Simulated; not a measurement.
## Molecular dynamics of AlH$_{2}$F$_{3}$ (part 1 of 3)

System: AlH$_{2}$F$_{3}$.
Method: RKS PBE0/def2-SVP.

It belongs to a series of runs on one base structure; here: dynamics from the highest image of the converged band.

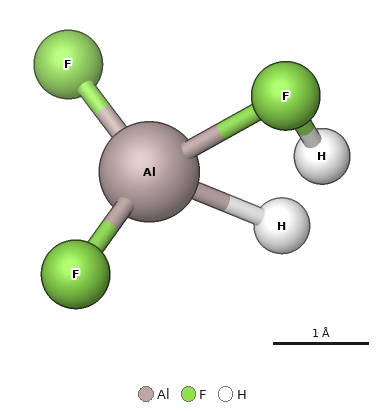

*The starting structure (ball-and-stick view, seen at a tilt). Sticks mark near contacts.*

Bond lengths as drawn: Al–F 1.65 to 1.88 Å, Al–H 1.68 Å and F–H 1.08 Å.

**Key numbers**

- outcome: finished
- mean temperature over the second half: 219 K
- trajectory: 200 steps, 100 fs
- ensemble: nve
- temperature in the input: 100.0 K
- time step: 0.5 fs
- potential energy (last step): −14764.6698 eV
- mean-field energy (last step): −14764.6698 eV
- largest force (length of the vector) (last step): 0.844 eV/Å
- hardware: 1 thread of Intel Xeon (Granite Rapids), 32 GiB of memory available, shared host
- wall time: 4.2 min
- peak memory: 0.14 GiB

**Notes**

So short a trajectory is not equilibrated.

**Input file**
```yaml
crystal:
  periodic: [false, false, false]
  atoms:
    - { symbol: Al, position_ang: [0.016172, -0.349625, -0.075336] }
    - { symbol: F, position_ang: [0.019402, -0.021294, 1.772681] }
    - { symbol: F, position_ang: [1.436192, 0.148292, -0.75664] }
    - { symbol: F, position_ang: [-1.434582, 0.079461, -0.738556] }
    - { symbol: H, position_ang: [0.055827, -1.854022, 0.668652] }
    - { symbol: H, position_ang: [0.042889, -1.086313, 1.600401] }
basis:
  gaussian: { orbitals: def2-SVP }
hamiltonian:
  xc: pbe0
md:
  timestep: 0.5
  n_steps: 200
  ensemble: nve
  temperature: 100.0
  initial_velocities: maxwell_boltzmann
  seed: 4568
```

Launched with:
```bash
dft run input.yaml --threads 1 --pin off --max-ram 2048MiB --backend cpu --events-out ev --progress --plain --runs-dir out
```

**Output**
```
Engine: dft, x86_64-unknown-linux-gnu
Functional definition: PBE0
  parameter a = 0.25
  parameter kappa = 0.804
  parameter beta = 0.06672455060314922
  exchange = (1 - a)*pbe_x(kappa = kappa, mu = beta*pi^2/3) + a*exact_x
  correlation = pbe_c(beta = beta)
689 factors; integrals over basis functions are off by at most 3.8e-4 eV
mean field evaluation 1: about -14760.7314 eV, gradient 5.0e1 eV
mean field evaluation 2: about -14755.3690 eV, gradient 7.9e1 eV
mean field evaluation 4: about -14764.6156 eV, gradient 1.7e0 eV
mean field evaluation 8: about -14764.6401 eV, gradient 2.3e-2 eV
mean field -14764.64006647 eV, -542.5905146104 hartree, gradient 6.3e-6 eV, S^2 0.000000; 0 other end points of the search recorded, 0 dependent functions left out
the calculation of the forces begins
reference -14764.64009567 eV, -542.5905156835 hartree; 21, 21 occupied and 49, 49 virtual orbitals, 689 factors
md step     0: t =     0.00 fs  T =   100.0 K  F+E_penalty+E_count = -14764.64006647 eV  E_kin = 0.051704 eV  conserved = -14764.58836247 eV  (24 SCF iters)
these checks for a lower state are left out or cut short: starts, cluster_reference, orbital_swaps, neighbouring_geometries, increment
689 factors; integrals over basis functions are off by at most 3.7e-4 eV
mean field evaluation 16: about -14764.6192 eV, gradient 3.3e-1 eV
mean field -14764.63958256 eV, -542.5904968271 hartree, gradient 2.6e-5 eV, S^2 0.000000; 0 other end points of the search recorded, 0 dependent functions left out
the calculation of the forces begins
reference -14764.63961174 eV, -542.5904978994 hartree; 21, 21 occupied and 49, 49 virtual orbitals, 689 factors
md step     1: t =     0.50 fs  T =    99.1 K  F+E_penalty+E_count = -14764.63958256 eV  E_kin = 0.051222 eV  conserved = -14764.58836064 eV  (21 SCF iters)
[... from here on the SCF iterations and repeated set-up lines of each step are left out, up to the last step ...]
md step     2: t =     1.00 fs  T =    96.3 K  F+E_penalty+E_count = -14764.63813290 eV  E_kin = 0.049779 eV  conserved = -14764.58835370 eV  (20 SCF iters)
md step     3: t =     1.50 fs  T =    91.8 K  F+E_penalty+E_count = -14764.63583030 eV  E_kin = 0.047488 eV  conserved = -14764.58834218 eV  (21 SCF iters)
md step     4: t =     2.00 fs  T =    86.1 K  F+E_penalty+E_count = -14764.63285989 eV  E_kin = 0.044533 eV  conserved = -14764.58832713 eV  (21 SCF iters)
md step     5: t =     2.50 fs  T =    79.6 K  F+E_penalty+E_count = -14764.62946200 eV  E_kin = 0.041152 eV  conserved = -14764.58831010 eV  (20 SCF iters)
md step     6: t =     3.00 fs  T =    72.8 K  F+E_penalty+E_count = -14764.62590794 eV  E_kin = 0.037615 eV  conserved = -14764.58829301 eV  (21 SCF iters)
md step     7: t =     3.50 fs  T =    66.1 K  F+E_penalty+E_count = -14764.62247067 eV  E_kin = 0.034193 eV  conserved = -14764.58827754 eV  (21 SCF iters)
md step     8: t =     4.00 fs  T =    60.2 K  F+E_penalty+E_count = -14764.61939565 eV  E_kin = 0.031130 eV  conserved = -14764.58826550 eV  (20 SCF iters)
md step     9: t =     4.50 fs  T =    55.3 K  F+E_penalty+E_count = -14764.61687389 eV  E_kin = 0.028616 eV  conserved = -14764.58825812 eV  (21 SCF iters)
md step    10: t =     5.00 fs  T =    51.8 K  F+E_penalty+E_count = -14764.61502261 eV  E_kin = 0.026767 eV  conserved = -14764.58825601 eV  (21 SCF iters)
md step    11: t =     5.50 fs  T =    49.5 K  F+E_penalty+E_count = -14764.61387565 eV  E_kin = 0.025617 eV  conserved = -14764.58825908 eV  (21 SCF iters)
md step    12: t =     6.00 fs  T =    48.6 K  F+E_penalty+E_count = -14764.61338504 eV  E_kin = 0.025119 eV  conserved = -14764.58826653 eV  (21 SCF iters)
md step    13: t =     6.50 fs  T =    48.7 K  F+E_penalty+E_count = -14764.61343326 eV  E_kin = 0.025156 eV  conserved = -14764.58827704 eV  (22 SCF iters)
md step    14: t =     7.00 fs  T =    49.4 K  F+E_penalty+E_count = -14764.61385392 eV  E_kin = 0.025565 eV  conserved = -14764.58828898 eV  (21 SCF iters)
md step    15: t =     7.50 fs  T =    50.6 K  F+E_penalty+E_count = -14764.61445754 eV  E_kin = 0.026157 eV  conserved = -14764.58830062 eV  (21 SCF iters)
md step    16: t =     8.00 fs  T =    51.7 K  F+E_penalty+E_count = -14764.61505843 eV  E_kin = 0.026748 eV  conserved = -14764.58831033 eV  (21 SCF iters)
md step    17: t =     8.50 fs  T =    52.6 K  F+E_penalty+E_count = -14764.61549953 eV  E_kin = 0.027182 eV  conserved = -14764.58831708 eV  (21 SCF iters)
md step    18: t =     9.00 fs  T =    52.9 K  F+E_penalty+E_count = -14764.61567087 eV  E_kin = 0.027351 eV  conserved = -14764.58832006 eV  (21 SCF iters)
md step    19: t =     9.50 fs  T =    52.6 K  F+E_penalty+E_count = -14764.61552162 eV  E_kin = 0.027203 eV  conserved = -14764.58831906 eV  (21 SCF iters)
md step    20: t =    10.00 fs  T =    51.7 K  F+E_penalty+E_count = -14764.61506354 eV  E_kin = 0.026749 eV  conserved = -14764.58831435 eV  (20 SCF iters)
md step    21: t =    10.50 fs  T =    50.4 K  F+E_penalty+E_count = -14764.61436693 eV  E_kin = 0.026060 eV  conserved = -14764.58830661 eV  (21 SCF iters)
md step    22: t =    11.00 fs  T =    48.8 K  F+E_penalty+E_count = -14764.61355006 eV  E_kin = 0.025253 eV  conserved = -14764.58829685 eV  (23 SCF iters)
md step    23: t =    11.50 fs  T =    47.3 K  F+E_penalty+E_count = -14764.61276375 eV  E_kin = 0.024478 eV  conserved = -14764.58828621 eV  (21 SCF iters)
md step    24: t =    12.00 fs  T =    46.2 K  F+E_penalty+E_count = -14764.61217315 eV  E_kin = 0.023897 eV  conserved = -14764.58827593 eV  (22 SCF iters)
md step    25: t =    12.50 fs  T =    45.8 K  F+E_penalty+E_count = -14764.61193836 eV  E_kin = 0.023671 eV  conserved = -14764.58826720 eV  (22 SCF iters)
md step    26: t =    13.00 fs  T =    46.3 K  F+E_penalty+E_count = -14764.61219594 eV  E_kin = 0.023935 eV  conserved = -14764.58826109 eV  (21 SCF iters)
md step    27: t =    13.50 fs  T =    47.9 K  F+E_penalty+E_count = -14764.61304256 eV  E_kin = 0.024784 eV  conserved = -14764.58825842 eV  (22 SCF iters)
md step    28: t =    14.00 fs  T =    50.8 K  F+E_penalty+E_count = -14764.61452258 eV  E_kin = 0.026263 eV  conserved = -14764.58825971 eV  (23 SCF iters)
md step    29: t =    14.50 fs  T =    54.8 K  F+E_penalty+E_count = -14764.61662060 eV  E_kin = 0.028356 eV  conserved = -14764.58826508 eV  (23 SCF iters)
md step    30: t =    15.00 fs  T =    59.9 K  F+E_penalty+E_count = -14764.61926046 eV  E_kin = 0.030986 eV  conserved = -14764.58827419 eV  (28 SCF iters)
md step    31: t =    15.50 fs  T =    65.8 K  F+E_penalty+E_count = -14764.62231153 eV  E_kin = 0.034025 eV  conserved = -14764.58828616 eV  (28 SCF iters)
md step    32: t =    16.00 fs  T =    72.1 K  F+E_penalty+E_count = -14764.62560301 eV  E_kin = 0.037303 eV  conserved = -14764.58829966 eV  (28 SCF iters)
md step    33: t =    16.50 fs  T =    78.6 K  F+E_penalty+E_count = -14764.62894506 eV  E_kin = 0.040632 eV  conserved = -14764.58831298 eV  (28 SCF iters)
md step    34: t =    17.00 fs  T =    84.8 K  F+E_penalty+E_count = -14764.63215493 eV  E_kin = 0.043831 eV  conserved = -14764.58832436 eV  (28 SCF iters)
md step    35: t =    17.50 fs  T =    90.4 K  F+E_penalty+E_count = -14764.63508273 eV  E_kin = 0.046750 eV  conserved = -14764.58833245 eV  (28 SCF iters)
md step    36: t =    18.00 fs  T =    95.3 K  F+E_penalty+E_count = -14764.63763064 eV  E_kin = 0.049294 eV  conserved = -14764.58833671 eV  (28 SCF iters)
md step    37: t =    18.50 fs  T =    99.5 K  F+E_penalty+E_count = -14764.63975882 eV  E_kin = 0.051421 eV  conserved = -14764.58833771 eV  (27 SCF iters)
md step    38: t =    19.00 fs  T =   102.8 K  F+E_penalty+E_count = -14764.64147461 eV  E_kin = 0.053138 eV  conserved = -14764.58833689 eV  (28 SCF iters)
md step    39: t =    19.50 fs  T =   105.4 K  F+E_penalty+E_count = -14764.64280831 eV  E_kin = 0.054472 eV  conserved = -14764.58833619 eV  (28 SCF iters)
md step    40: t =    20.00 fs  T =   107.2 K  F+E_penalty+E_count = -14764.64378533 eV  E_kin = 0.055449 eV  conserved = -14764.58833660 eV  (23 SCF iters)
md step    41: t =    20.50 fs  T =   108.5 K  F+E_penalty+E_count = -14764.64441079 eV  E_kin = 0.056073 eV  conserved = -14764.58833778 eV  (25 SCF iters)
md step    42: t =    21.00 fs  T =   109.0 K  F+E_penalty+E_count = -14764.64467707 eV  E_kin = 0.056339 eV  conserved = -14764.58833759 eV  (22 SCF iters)
md step    43: t =    21.50 fs  T =   108.8 K  F+E_penalty+E_count = -14764.64459636 eV  E_kin = 0.056263 eV  conserved = -14764.58833331 eV  (23 SCF iters)
md step    44: t =    22.00 fs  T =   108.2 K  F+E_penalty+E_count = -14764.64424378 eV  E_kin = 0.055921 eV  conserved = -14764.58832282 eV  (22 SCF iters)
md step    45: t =    22.50 fs  T =   107.3 K  F+E_penalty+E_count = -14764.64378996 eV  E_kin = 0.055484 eV  conserved = -14764.58830607 eV  (22 SCF iters)
md step    46: t =    23.00 fs  T =   106.8 K  F+E_penalty+E_count = -14764.64350205 eV  E_kin = 0.055217 eV  conserved = -14764.58828554 eV  (22 SCF iters)
md step    47: t =    23.50 fs  T =   107.2 K  F+E_penalty+E_count = -14764.64370462 eV  E_kin = 0.055439 eV  conserved = -14764.58826588 eV  (28 SCF iters)
md step    48: t =    24.00 fs  T =   109.2 K  F+E_penalty+E_count = -14764.64470747 eV  E_kin = 0.056455 eV  conserved = -14764.58825251 eV  (28 SCF iters)
md step    49: t =    24.50 fs  T =   113.1 K  F+E_penalty+E_count = -14764.64672036 eV  E_kin = 0.058470 eV  conserved = -14764.58825010 eV  (28 SCF iters)
md step    50: t =    25.00 fs  T =   119.0 K  F+E_penalty+E_count = -14764.64977989 eV  E_kin = 0.061519 eV  conserved = -14764.58826115 eV  (28 SCF iters)
md step    51: t =    25.50 fs  T =   126.5 K  F+E_penalty+E_count = -14764.65371080 eV  E_kin = 0.065426 eV  conserved = -14764.58828482 eV  (27 SCF iters)
md step    52: t =    26.00 fs  T =   135.0 K  F+E_penalty+E_count = -14764.65813725 eV  E_kin = 0.069820 eV  conserved = -14764.58831724 eV  (27 SCF iters)
md step    53: t =    26.50 fs  T =   143.5 K  F+E_penalty+E_count = -14764.66254588 eV  E_kin = 0.074194 eV  conserved = -14764.58835152 eV  (27 SCF iters)
md step    54: t =    27.00 fs  T =   150.9 K  F+E_penalty+E_count = -14764.66639429 eV  E_kin = 0.078015 eV  conserved = -14764.58837934 eV  (27 SCF iters)
md step    55: t =    27.50 fs  T =   156.4 K  F+E_penalty+E_count = -14764.66924225 eV  E_kin = 0.080849 eV  conserved = -14764.58839296 eV  (28 SCF iters)
md step    56: t =    28.00 fs  T =   159.5 K  F+E_penalty+E_count = -14764.67087292 eV  E_kin = 0.082485 eV  conserved = -14764.58838772 eV  (28 SCF iters)
md step    57: t =    28.50 fs  T =   160.5 K  F+E_penalty+E_count = -14764.67136258 eV  E_kin = 0.082998 eV  conserved = -14764.58836473 eV  (27 SCF iters)
md step    58: t =    29.00 fs  T =   160.0 K  F+E_penalty+E_count = -14764.67106314 eV  E_kin = 0.082732 eV  conserved = -14764.58833120 eV  (27 SCF iters)
md step    59: t =    29.50 fs  T =   159.0 K  F+E_penalty+E_count = -14764.67048992 eV  E_kin = 0.082192 eV  conserved = -14764.58829829 eV  (27 SCF iters)
md step    60: t =    30.00 fs  T =   158.3 K  F+E_penalty+E_count = -14764.67014954 eV  E_kin = 0.081873 eV  conserved = -14764.58827653 eV  (28 SCF iters)
md step    61: t =    30.50 fs  T =   158.8 K  F+E_penalty+E_count = -14764.67038024 eV  E_kin = 0.082110 eV  conserved = -14764.58827073 eV  (24 SCF iters)
md step    62: t =    31.00 fs  T =   160.5 K  F+E_penalty+E_count = -14764.67127965 eV  E_kin = 0.083002 eV  conserved = -14764.58827765 eV  (28 SCF iters)
md step    63: t =    31.50 fs  T =   163.4 K  F+E_penalty+E_count = -14764.67275244 eV  E_kin = 0.084464 eV  conserved = -14764.58828855 eV  (28 SCF iters)
md step    64: t =    32.00 fs  T =   167.0 K  F+E_penalty+E_count = -14764.67464338 eV  E_kin = 0.086349 eV  conserved = -14764.58829417 eV  (28 SCF iters)
md step    65: t =    32.50 fs  T =   171.3 K  F+E_penalty+E_count = -14764.67687867 eV  E_kin = 0.088589 eV  conserved = -14764.58828961 eV  (27 SCF iters)
md step    66: t =    33.00 fs  T =   176.5 K  F+E_penalty+E_count = -14764.67954037 eV  E_kin = 0.091264 eV  conserved = -14764.58827651 eV  (28 SCF iters)
md step    67: t =    33.50 fs  T =   182.9 K  F+E_penalty+E_count = -14764.68284088 eV  E_kin = 0.094579 eV  conserved = -14764.58826208 eV  (28 SCF iters)
md step    68: t =    34.00 fs  T =   191.0 K  F+E_penalty+E_count = -14764.68701282 eV  E_kin = 0.098758 eV  conserved = -14764.58825502 eV  (29 SCF iters)
md step    69: t =    34.50 fs  T =   201.0 K  F+E_penalty+E_count = -14764.69216743 eV  E_kin = 0.103904 eV  conserved = -14764.58826322 eV  (27 SCF iters)
md step    70: t =    35.00 fs  T =   212.5 K  F+E_penalty+E_count = -14764.69817568 eV  E_kin = 0.109886 eV  conserved = -14764.58828952 eV  (27 SCF iters)
md step    71: t =    35.50 fs  T =   224.9 K  F+E_penalty+E_count = -14764.70462523 eV  E_kin = 0.116295 eV  conserved = -14764.58833039 eV  (27 SCF iters)
md step    72: t =    36.00 fs  T =   236.9 K  F+E_penalty+E_count = -14764.71087923 eV  E_kin = 0.122503 eV  conserved = -14764.58837590 eV  (27 SCF iters)
md step    73: t =    36.50 fs  T =   247.2 K  F+E_penalty+E_count = -14764.71623488 eV  E_kin = 0.127823 eV  conserved = -14764.58841215 eV  (27 SCF iters)
md step    74: t =    37.00 fs  T =   254.7 K  F+E_penalty+E_count = -14764.72014129 eV  E_kin = 0.131715 eV  conserved = -14764.58842619 eV  (27 SCF iters)
md step    75: t =    37.50 fs  T =   259.1 K  F+E_penalty+E_count = -14764.72239819 eV  E_kin = 0.133986 eV  conserved = -14764.58841219 eV  (28 SCF iters)
md step    76: t =    38.00 fs  T =   260.8 K  F+E_penalty+E_count = -14764.72324070 eV  E_kin = 0.134865 eV  conserved = -14764.58837579 eV  (28 SCF iters)
md step    77: t =    38.50 fs  T =   260.9 K  F+E_penalty+E_count = -14764.72324769 eV  E_kin = 0.134915 eV  conserved = -14764.58833285 eV  (27 SCF iters)
md step    78: t =    39.00 fs  T =   260.7 K  F+E_penalty+E_count = -14764.72309757 eV  E_kin = 0.134796 eV  conserved = -14764.58830115 eV  (28 SCF iters)
md step    79: t =    39.50 fs  T =   261.1 K  F+E_penalty+E_count = -14764.72329504 eV  E_kin = 0.135004 eV  conserved = -14764.58829097 eV  (24 SCF iters)
md step    80: t =    40.00 fs  T =   262.5 K  F+E_penalty+E_count = -14764.72401990 eV  E_kin = 0.135722 eV  conserved = -14764.58829830 eV  (28 SCF iters)
md step    81: t =    40.50 fs  T =   264.7 K  F+E_penalty+E_count = -14764.72518135 eV  E_kin = 0.136871 eV  conserved = -14764.58831015 eV  (28 SCF iters)
md step    82: t =    41.00 fs  T =   267.5 K  F+E_penalty+E_count = -14764.72661574 eV  E_kin = 0.138302 eV  conserved = -14764.58831352 eV  (28 SCF iters)
md step    83: t =    41.50 fs  T =   270.7 K  F+E_penalty+E_count = -14764.72828506 eV  E_kin = 0.139981 eV  conserved = -14764.58830385 eV  (28 SCF iters)
md step    84: t =    42.00 fs  T =   274.8 K  F+E_penalty+E_count = -14764.73034846 eV  E_kin = 0.142062 eV  conserved = -14764.58828686 eV  (28 SCF iters)
md step    85: t =    42.50 fs  T =   280.1 K  F+E_penalty+E_count = -14764.73307563 eV  E_kin = 0.144801 eV  conserved = -14764.58827436 eV  (27 SCF iters)
md step    86: t =    43.00 fs  T =   287.0 K  F+E_penalty+E_count = -14764.73666338 eV  E_kin = 0.148386 eV  conserved = -14764.58827774 eV  (28 SCF iters)
md step    87: t =    43.50 fs  T =   295.4 K  F+E_penalty+E_count = -14764.74105656 eV  E_kin = 0.152754 eV  conserved = -14764.58830238 eV  (27 SCF iters)
md step    88: t =    44.00 fs  T =   304.6 K  F+E_penalty+E_count = -14764.74586111 eV  E_kin = 0.157516 eV  conserved = -14764.58834498 eV  (28 SCF iters)
md step    89: t =    44.50 fs  T =   313.3 K  F+E_penalty+E_count = -14764.75039536 eV  E_kin = 0.162001 eV  conserved = -14764.58839443 eV  (27 SCF iters)
md step    90: t =    45.00 fs  T =   320.0 K  F+E_penalty+E_count = -14764.75387278 eV  E_kin = 0.165439 eV  conserved = -14764.58843363 eV  (27 SCF iters)
md step    91: t =    45.50 fs  T =   323.4 K  F+E_penalty+E_count = -14764.75566706 eV  E_kin = 0.167220 eV  conserved = -14764.58844690 eV  (28 SCF iters)
md step    92: t =    46.00 fs  T =   323.2 K  F+E_penalty+E_count = -14764.75555707 eV  E_kin = 0.167130 eV  conserved = -14764.58842695 eV  (27 SCF iters)
md step    93: t =    46.50 fs  T =   320.0 K  F+E_penalty+E_count = -14764.75383838 eV  E_kin = 0.165458 eV  conserved = -14764.58838028 eV  (28 SCF iters)
md step    94: t =    47.00 fs  T =   315.1 K  F+E_penalty+E_count = -14764.75122085 eV  E_kin = 0.162895 eV  conserved = -14764.58832606 eV  (27 SCF iters)
md step    95: t =    47.50 fs  T =   309.9 K  F+E_penalty+E_count = -14764.74853377 eV  E_kin = 0.160247 eV  conserved = -14764.58828690 eV  (27 SCF iters)
md step    96: t =    48.00 fs  T =   305.8 K  F+E_penalty+E_count = -14764.74638197 eV  E_kin = 0.158106 eV  conserved = -14764.58827584 eV  (28 SCF iters)
md step    97: t =    48.50 fs  T =   303.0 K  F+E_penalty+E_count = -14764.74494713 eV  E_kin = 0.156658 eV  conserved = -14764.58828890 eV  (25 SCF iters)
md step    98: t =    49.00 fs  T =   301.2 K  F+E_penalty+E_count = -14764.74404504 eV  E_kin = 0.155736 eV  conserved = -14764.58830925 eV  (28 SCF iters)
md step    99: t =    49.50 fs  T =   299.9 K  F+E_penalty+E_count = -14764.74338088 eV  E_kin = 0.155062 eV  conserved = -14764.58831863 eV  (29 SCF iters)
md step   100: t =    50.00 fs  T =   298.8 K  F+E_penalty+E_count = -14764.74282532 eV  E_kin = 0.154516 eV  conserved = -14764.58830884 eV  (29 SCF iters)
md step   101: t =    50.50 fs  T =   298.3 K  F+E_penalty+E_count = -14764.74254167 eV  E_kin = 0.154257 eV  conserved = -14764.58828500 eV  (29 SCF iters)
md step   102: t =    51.00 fs  T =   299.1 K  F+E_penalty+E_count = -14764.74290821 eV  E_kin = 0.154647 eV  conserved = -14764.58826131 eV  (28 SCF iters)
md step   103: t =    51.50 fs  T =   301.8 K  F+E_penalty+E_count = -14764.74429830 eV  E_kin = 0.156045 eV  conserved = -14764.58825330 eV  (27 SCF iters)
```
